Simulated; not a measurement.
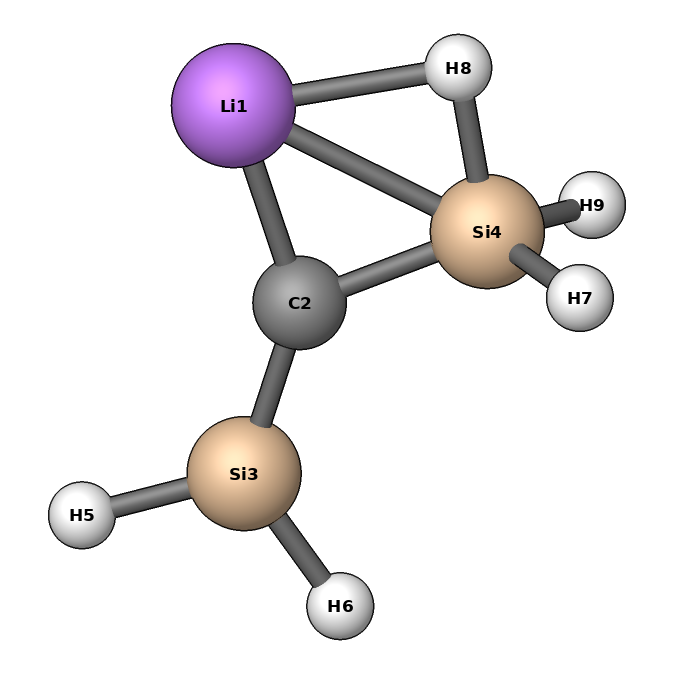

The questions are on Mulliken charges. The computed structure is the end point of a PBE0-D4/def2-TZVP optimisation. No frequency run is at hand to confirm it as a minimum. Method: RKS PBE0-D4/def2-TZVP.

List the Mulliken charges.

| atom | value (e) |
| --- | --- |
| Li1 | 0.77 |
| C2 | −0.77 |
| Si3 | 0.14 |
| Si4 | 0.15 |
| H5 | −0.03 |
| H6 | −0.03 |
| H7 | −0.04 |
| H8 | −0.16 |
| H9 | −0.04 |

Mulliken values depend strongly on the basis set and can even reverse the polarity of a bond.

The PBE0-D4/def2-TZVP run behind this (9 atoms in its input) took 21 s (wall time) on 2 threads of Intel Xeon at 2.6 GHz. The host was shared, and the program was a development build.
